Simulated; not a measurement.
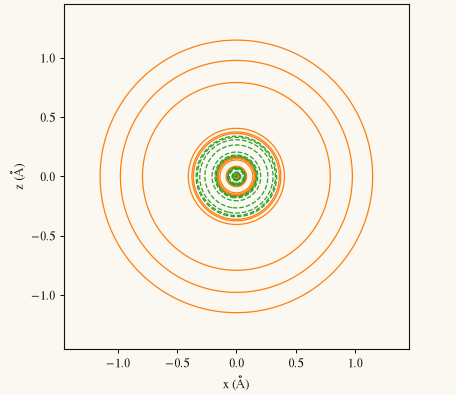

*One occupied orbital of down spin is shown. In the xz plane through the nucleus, contours of ψ are drawn, solid for positive and dashed for negative values, each about twice the one before. (1 bohr = 0.529 Å.) The radial function comes from the spherical calculation and is multiplied by a real spherical harmonic; the overall sign is chosen so that the largest lobe of P(r) is positive; at the scalar-relativistic level it is the large component.*

It is 6s of down spin. It has no angular node and 5 radial nodes, at r = 0.0131, 0.0551, 0.142, 0.311 and 0.662 bohr; only the outer 3 can be made out at this scale. The outermost maximum of P² lies at 1.14 bohr, ⟨r⟩ = 1.25 bohr, 90 % of the charge lies within 1.79 bohr, and the eigenvalue is −59.1 eV, with 1 electron in the shell for this spin.

Run report: Fm, atomic calculation

- system: atomic fermium (Fm) in the configuration [Rn] 5f12 7s2 (high spin).
- method: scalar-relativistic Kohn-Sham, BLYP, spin-polarised, spherical densities, finite nucleus (the in-house radial solver)

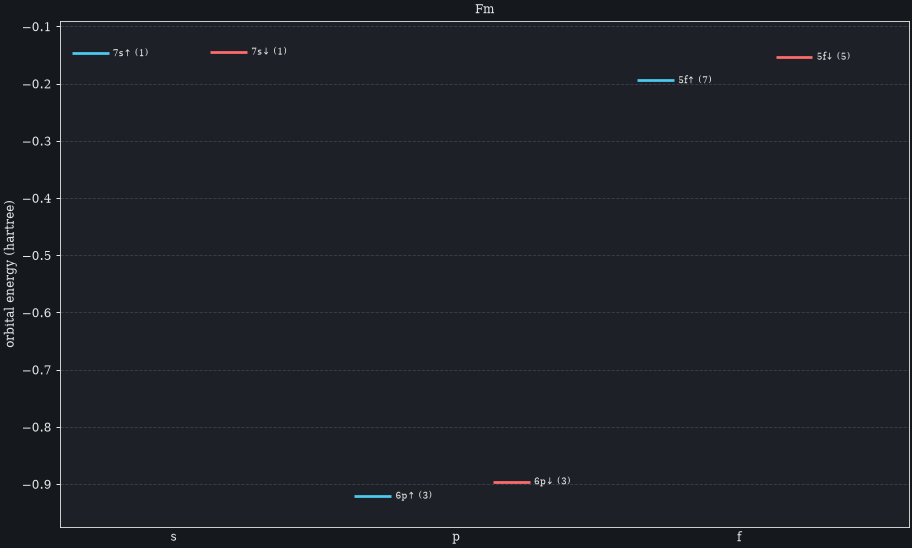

*The outer levels are drawn (occupations in brackets, up spins at the left of each column and down spins at the right).*

The highest occupied level is 7s down at −0.144 hartree. From the top down the occupied levels run 7s down (−0.144 hartree), 7s up (−0.147 hartree), 5f down (−0.153 hartree), 5f up (−0.194 hartree), 6p down (−0.896 hartree), 6p up (−0.921 hartree). The largest exchange splitting (down less up) among the shells drawn in both spins is that of 5f, 0.0411 hartree. The open 5f shell lies under a filled one.

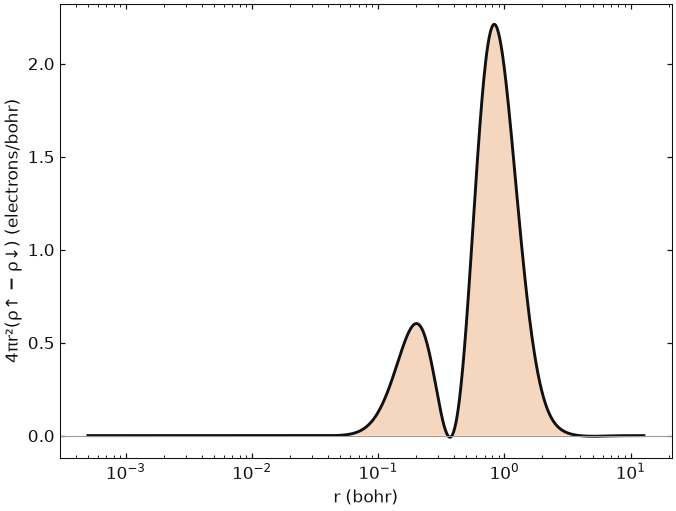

*The radial spin density.*

The curve integrates to 2 unpaired electrons, held by 5f (+2). Its largest value, 2.21 electrons/bohr, lies near r = 0.83 bohr. Regions of the opposite sign hold 0.0097 electrons in all, from the polarisation of filled shells.

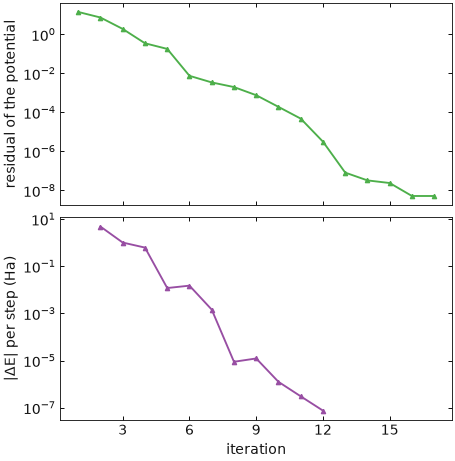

*Convergence: residual of the potential and change of the energy from step to step (the smallest changes aren't drawn) against the iteration.*

The residual falls almost steadily, with no more than small rises or pauses. It goes from 14 to 5.2×10⁻⁹ in 17 steps.

These pictures come from the run below.

## Input
```
Z 100
configuration [Rn] 5f12 7s2
relativity scalar-relativistic
functional b88,lyp
spin polarised
nucleus finite rms 5.8852 fm
c 137.035999084
max_iterations 75
```

Energies in input and log are in hartree, lengths in bohr (the nuclear radius in fm).

Launched within a batch (the task file carries these settings):
```bash
python <driver script> task.json out
```

## Output
```
1s      1   1.0000       -5239.35353943
2s      1   1.0000       -1012.45237632
2p      1   3.0000        -813.93772101
3s      1   1.0000        -262.22508719
3p      1   3.0000        -208.15049606
3d      1   5.0000        -167.09687811
4s      1   1.0000         -69.87196451
4p      1   3.0000         -52.26873701
4d      1   5.0000         -36.63053083
4f      1   7.0000         -20.81463685
5s      1   1.0000         -16.02503401
5p      1   3.0000         -10.37961342
5d      1   5.0000          -5.02924374
5f      1   7.0000          -0.19428686
6s      1   1.0000          -2.20742466
6p      1   3.0000          -0.92051263
7s      1   1.0000          -0.14697421
1s      2   1.0000       -5239.35354584
2s      2   1.0000       -1012.45200953
2p      2   3.0000        -813.93733235
3s      2   1.0000        -262.21469973
3p      2   3.0000        -208.13941130
3d      2   5.0000        -167.08808226
4s      2   1.0000         -69.86529942
4p      2   3.0000         -52.26323361
4d      2   5.0000         -36.62435203
4f      2   7.0000         -20.80474711
5s      2   1.0000         -15.99412287
5p      2   3.0000         -10.34043652
5d      2   5.0000          -4.98448204
5f      2   5.0000          -0.15316123
6s      2   1.0000          -2.17027077
6p      2   3.0000          -0.89551152
7s      2   1.0000          -0.14430368
Etot -34694.13653603101
Ekin 42389.86361382123
Encl -89296.70580941548
Eh 12764.4507574088
Exc -551.7450978455621
err 5.186996314325956e-09
it 17
```

## Key numbers

| quantity | value |
| --- | --- |
| outcome | converged |
| total energy | −34694.1365 hartree |
| kinetic energy | 42389.8636 hartree |
| electron–nucleus energy | −89296.7058 hartree |
| Hartree energy | 12764.4508 hartree |
| exchange–correlation energy | −551.745098 hartree |
| radius at density 0.001 e/bohr³ | 5.00 bohr |
| SCF iterations | 17 |
| hardware | 1 thread of Intel Xeon, 108 GiB of memory available, shared host |

Time and hardware: the run behind this took 0.41 s of wall time on one thread of Intel Xeon Platinum 8559C. The machine was shared, so the time is rough.
